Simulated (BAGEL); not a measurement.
# C2H4F2Si (SMILES FC(F)=C[SiH3]): HF/6-31G(d) (density fitting with qzvpp-jkfit, spherical functions)

Aim: the vertical ionisation energy of C2H4F2Si at HF/6-31G* (density fitting with qzvpp-jkfit, spherical functions), from 2 runs. 

The results are computed with BAGEL 1.2.2.

3 further runs of the same task are left out: 2 that didn't finish, 1 set aside as unsound or not needed.

## 1. Starting point

C2H4F2Si: 9 atoms, total charge 0, spin state singlet. As SMILES, `FC(F)=C[SiH3]`. Geometry: relaxed at GFN2-xTB.

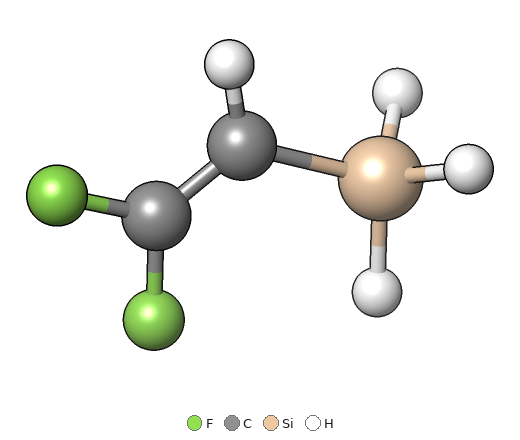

Viewed from a chosen angle; fluorine green, carbon grey, silicon light orange, hydrogen white.

## 2. The energy at HF/6-31G(d) (density fitting with qzvpp-jkfit, spherical functions)

The input, input.json:

```json
{ "bagel" : [

{
  "title" : "molecule",
  "basis" : "6-31gs.json",
  "df_basis" : "qzvpp-jkfit",
  "angstrom" : true,
  "geometry" : [
    { "atom" : "F", "xyz" : [    2.738230,    0.193230,    0.205380 ] },
    { "atom" : "C", "xyz" : [    1.473310,   -0.212490,    0.079970 ] },
    { "atom" : "F", "xyz" : [    1.469660,   -1.536390,   -0.047280 ] },
    { "atom" : "C", "xyz" : [    0.414840,    0.563250,    0.082810 ] },
    { "atom" : "Si", "xyz" : [   -1.353520,   -0.060240,   -0.098070 ] },
    { "atom" : "H", "xyz" : [    0.603700,    1.618460,    0.197220 ] },
    { "atom" : "H", "xyz" : [   -1.353190,   -1.513090,   -0.225470 ] },
    { "atom" : "H", "xyz" : [   -1.911780,    0.578080,   -1.291650 ] },
    { "atom" : "H", "xyz" : [   -2.081250,    0.369200,    1.097090 ] }
  ]
},
{ "title" : "hf" },
{ "title" : "print", "file" : "orbitals.molden", "orbitals" : true }

]}
```

The basis set 6-31G* is read from a file made from the Basis Set Exchange's data (not shown).

Run with:

```
BAGEL_NUM_THREADS=1 BAGEL input.json > input.out
```

Standard output:

```text
* using 1 threads per process

  ===============================================================
  ===============================================================

  *** Geometry ***

  { "atom" : "F", "xyz" : [      5.174505,      0.365152,      0.388112 ] },
  { "atom" : "C", "xyz" : [      2.784152,     -0.401548,      0.151121 ] },
  { "atom" : "F", "xyz" : [      2.777255,     -2.903356,     -0.089346 ] },
  { "atom" : "C", "xyz" : [      0.783934,      1.064388,      0.156488 ] },
  { "atom" : "Si", "xyz" : [     -2.557782,     -0.113837,     -0.185325 ] },
  { "atom" : "H", "xyz" : [      1.140828,      3.058446,      0.372692 ] },
  { "atom" : "H", "xyz" : [     -2.557158,     -2.859326,     -0.426077 ] },
  { "atom" : "H", "xyz" : [     -3.612741,      1.092413,     -2.440865 ] },
  { "atom" : "H", "xyz" : [     -3.932992,      0.697687,      2.073200 ] },

  Number of auxiliary basis functions:      504

  Since a DF basis is specified, we compute 2- and 3-index integrals:
    o Being stored without compression. Storage requirement is 0.027 GB

  Number of basis functions:       82
  Number of electrons      :       48

    * METHOD: MOLECULE                             0.22

  *** RHF ***

  === Nuclear Repulsion ===
   218.1589200964

      * DIIS with orbital gradients will be used.

  === RHF iteration (6-31gs.json) ===
      0       -565.63270992          0.01887238           0.07
      1       -565.76738672          0.01134746           0.06
      2       -565.81608601          0.00164785           0.06
      3       -565.81814906          0.00043725           0.06
      4       -565.81829789          0.00013912           0.06
      5       -565.81832124          0.00004075           0.06
      6       -565.81832341          0.00002565           0.06
      7       -565.81832394          0.00000604           0.06
      8       -565.81832397          0.00000261           0.06
      9       -565.81832398          0.00000093           0.06
     10       -565.81832398          0.00000025           0.06
     11       -565.81832398          0.00000010           0.06
     12       -565.81832398          0.00000004           0.07
     13       -565.81832398          0.00000002           0.06
     14       -565.81832398          0.00000001           0.06
    * SCF iteration converged.

    * Permanent dipole moment:
           (    0.418268,    -0.306171,    -0.001381) a.u.

    * METHOD: HF                                   1.11

    * METHOD: PRINT                                0.01

  ===============================================================
```

Run time: 1.5 s. Hardware: 1 thread of Arm Neoverse V2, shared host; peak memory 0.12 GiB.

## 3. The doublet cation, same level

The input, hf.json:

```json
{ "bagel": [

{
  "title": "molecule",
  "basis": "6-31gs.json",
  "df_basis": "qzvpp-jkfit",
  "angstrom": "true",
  "geometry": [
    { "atom": "F", "xyz": [    2.738230,    0.193230,    0.205380 ] },
    { "atom": "C", "xyz": [    1.473310,   -0.212490,    0.079970 ] },
    { "atom": "F", "xyz": [    1.469660,   -1.536390,   -0.047280 ] },
    { "atom": "C", "xyz": [    0.414840,    0.563250,    0.082810 ] },
    { "atom": "Si", "xyz": [   -1.353520,   -0.060240,   -0.098070 ] },
    { "atom": "H", "xyz": [    0.603700,    1.618460,    0.197220 ] },
    { "atom": "H", "xyz": [   -1.353190,   -1.513090,   -0.225470 ] },
    { "atom": "H", "xyz": [   -1.911780,    0.578080,   -1.291650 ] },
    { "atom": "H", "xyz": [   -2.081250,    0.369200,    1.097090 ] }
  ]
},
{
  "title": "uhf",
  "charge": 1,
  "nopen": 1
},
{
  "title": "print",
  "file": "orbitals.molden",
  "orbitals": "true"
}

]}
```

The basis set 6-31G* is read from a file made from the Basis Set Exchange's data (not shown).

Run with:

```
BAGEL_NUM_THREADS=1 BAGEL hf.json > hf.out
```

Standard output:

```text
* using 1 threads per process

  ===============================================================
  ===============================================================

  *** Geometry ***

  { "atom" : "F", "xyz" : [      5.174505,      0.365152,      0.388112 ] },
  { "atom" : "C", "xyz" : [      2.784152,     -0.401548,      0.151121 ] },
  { "atom" : "F", "xyz" : [      2.777255,     -2.903356,     -0.089346 ] },
  { "atom" : "C", "xyz" : [      0.783934,      1.064388,      0.156488 ] },
  { "atom" : "Si", "xyz" : [     -2.557782,     -0.113837,     -0.185325 ] },
  { "atom" : "H", "xyz" : [      1.140828,      3.058446,      0.372692 ] },
  { "atom" : "H", "xyz" : [     -2.557158,     -2.859326,     -0.426077 ] },
  { "atom" : "H", "xyz" : [     -3.612741,      1.092413,     -2.440865 ] },
  { "atom" : "H", "xyz" : [     -3.932992,      0.697687,      2.073200 ] },

  Number of auxiliary basis functions:      504

  Since a DF basis is specified, we compute 2- and 3-index integrals:
    o Being stored without compression. Storage requirement is 0.027 GB

  Number of basis functions:       82
  Number of electrons      :       48

    * METHOD: MOLECULE                             0.23

  *** Open-shell HF ***

  === Nuclear Repulsion ===
   218.1589200964

      * DIIS with orbital gradients will be used.

  === UHF iteration (6-31gs.json) ===
      0       -565.24375586          0.04261997           0.14
      1       -565.39466306          0.02876920           0.13
      2       -565.44289454          0.01934685           0.13
      3       -565.47971839          0.00158210           0.13
      4       -565.48113711          0.00054833           0.13
      5       -565.48133582          0.00022072           0.13
      6       -565.48140738          0.00005431           0.13
      7       -565.48141742          0.00002263           0.13
      8       -565.48142052          0.00001415           0.13
      9       -565.48142217          0.00000670           0.14
     10       -565.48142254          0.00000239           0.13
     11       -565.48142257          0.00000093           0.13
     12       -565.48142257          0.00000046           0.13
     13       -565.48142258          0.00000022           0.14
     14       -565.48142258          0.00000015           0.13
     15       -565.48142258          0.00000009           0.14
     16       -565.48142258          0.00000004           0.14
     17       -565.48142258          0.00000001           0.14
     18       -565.48142258          0.00000001           0.14
    * SCF iteration converged.

    * S^2 (UHF) is 0.7553

    * Permanent dipole moment:
           (    0.365004,    -0.933952,    -0.064386) a.u.

    * METHOD: UHF                                  2.73

    * METHOD: PRINT                                0.01

  ===============================================================
```

Wall time 3.3 s (1 thread of Arm Neoverse V2, shared host); peak memory 0.12 GiB.

## 4. Results

At HF/6-31G* (density fitting with qzvpp-jkfit, spherical functions):

```
                                          quantity          value
                    singlet C2H4F2Si: total energy  -565.81832 Eh
                   singlet C2H4F2Si: dipole moment         1.32 D
                     singlet C2H4F2Si: HOMO energy      -10.52 eV
                     singlet C2H4F2Si: LUMO energy        4.05 eV
                   singlet C2H4F2Si: HOMO–LUMO gap       14.57 eV
                      doublet cation: total energy  -565.48142 Eh
                              doublet cation: ⟨S²⟩          0.755
vertical ionisation energy (to the doublet cation)       9.168 eV
```

**Reading.** Removing an electron at fixed nuclei costs 9.17 eV (211 kcal/mol). −ε(HOMO) before ionisation, 10.52 eV, is 1.35 eV above this ionisation energy.
